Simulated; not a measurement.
## Electronic structure of H₆OSi₂···NH₃ in real space

```xyz
13

Si   -0.3586    0.2757    0.0570
O    -0.6608   -0.1657    1.6093
Si   -1.6193   -0.1325    2.9257
H    -2.9087   -0.7971    2.6544
H    -0.9407   -0.8456    4.0233
H    -1.8840    1.2558    3.3497
H     1.0316    0.7282   -0.0802
H    -1.2469    1.4105   -0.2847
H    -0.6599   -0.8260   -0.8672
N     1.7554   -2.2897    0.8172
H     1.5290   -3.2524    0.6510
H     2.7530   -2.2246    0.8947
H     1.3655   -2.0371    1.7051
```

Method: RHF/6-31G* in the program.

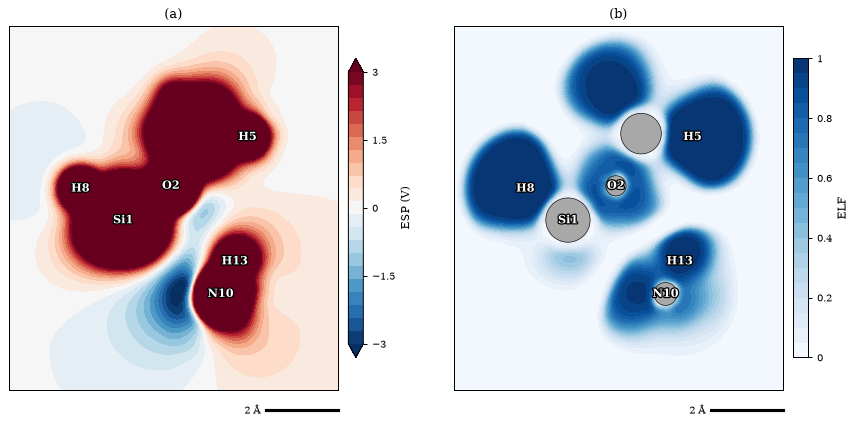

Figure 1. (a) molecular electrostatic potential; (b) ELF on the plane of atoms O2, Si1 and H8. Grey discs cover the atomic cores in the ELF map.

Question: What do the fields say about this system?

Answer: Atoms in the plane: Si, O, H and N.
Si1···N10 (3.41 Å): the ELF dips to about 0 between them: a weak contact between the two molecules.
Si–O (1.64 Å): the ELF peaks at about 0.85 between the atoms: a polar covalent bond.
N–H (1.00 Å): the ELF climbs to about 1 towards the hydrogen, as it does in any bond to H: a covalent bond by its length.
Si–H (1.48 Å): the ELF climbs to about 1 towards the hydrogen.
Outside the dense part of the complex the potential is most negative (−3.2 V) near N10.

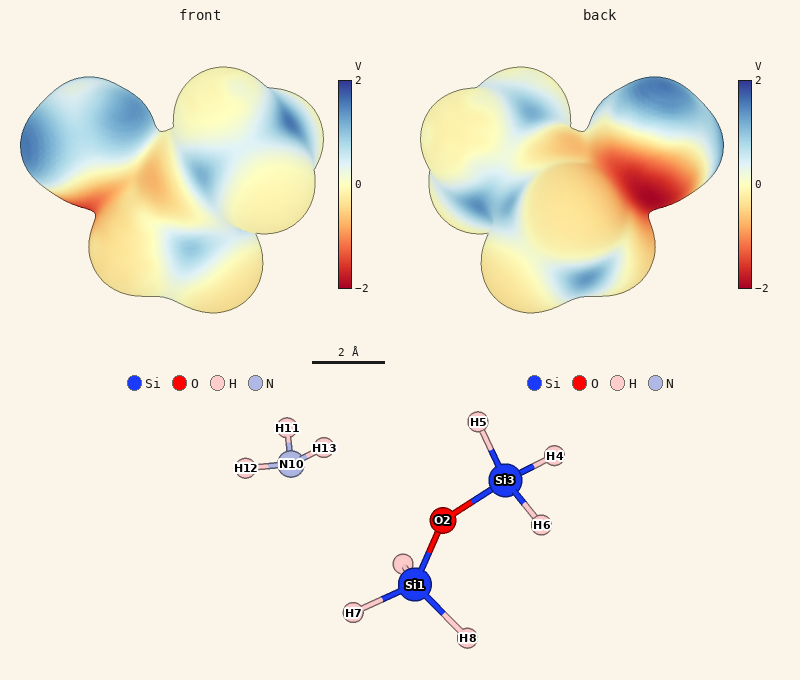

Figure 2. The molecular electrostatic potential painted on the density surface at 0.002 e/bohr³, seen from the front and from behind; the colour scale runs from red (negative) to blue (positive). The bare structure is drawn below in the same view.

Question: Where is the surface potential most negative and most positive?

Answer: The most negative region (about −1.9 V) lies over the gap between the two molecules, near Si1 and N10, the most positive (about +1.5 V) over Si3, H11 and H12. N10 is a likely acceptor of a hydrogen bond.

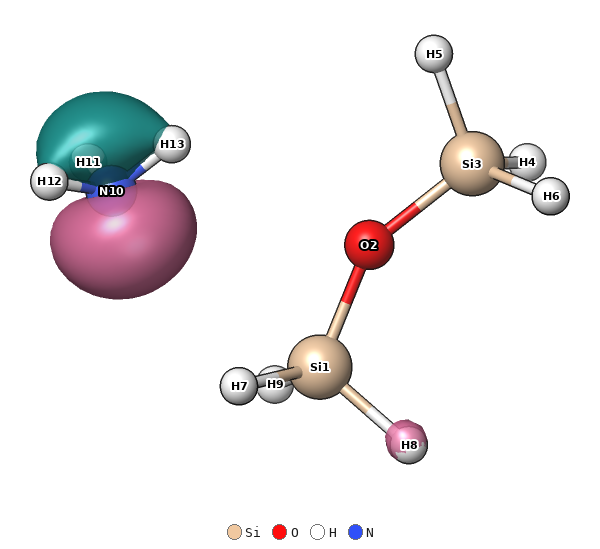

Figure 3. The HOMO at ±0.2 Å⁻³ᐟ² (teal and pink are the two phases), seen across its widest extent.

Question: Describe this orbital and give its energy.

Answer: By Hirshfeld shares it lies mainly on N10 (about 70 %); largely a lone pair of N10. Its energy is −11.43 eV.

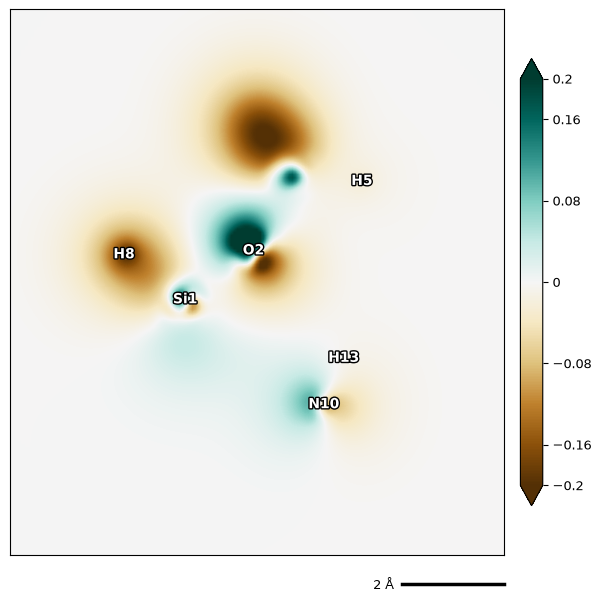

Figure 4. The HOMO−1 on the plane of atoms O2, Si1 and H8 (values in Å⁻³ᐟ²; the overall sign is arbitrary).

Question: What is the character of this orbital?

Answer: Its weight (Hirshfeld) is mainly on O2 (about 25 %), Si1 (about 20 %), H9 (about 15 %), Si3 (about 15 %), H4 (about 10 %) and H6 (about 10 %). Its energy is −11.93 eV.

The run behind this (13 atoms in its input) took 21 s (wall time) on one thread of Arm Neoverse V2, with a peak memory of 0.16 GiB. Launch command: `dft run input.yaml --threads 1 --pin off --max-ram 2048MiB --backend cpu --events-out ev --progress --plain --runs-dir out`. The host was shared, so the time is rough. The program was a development build.
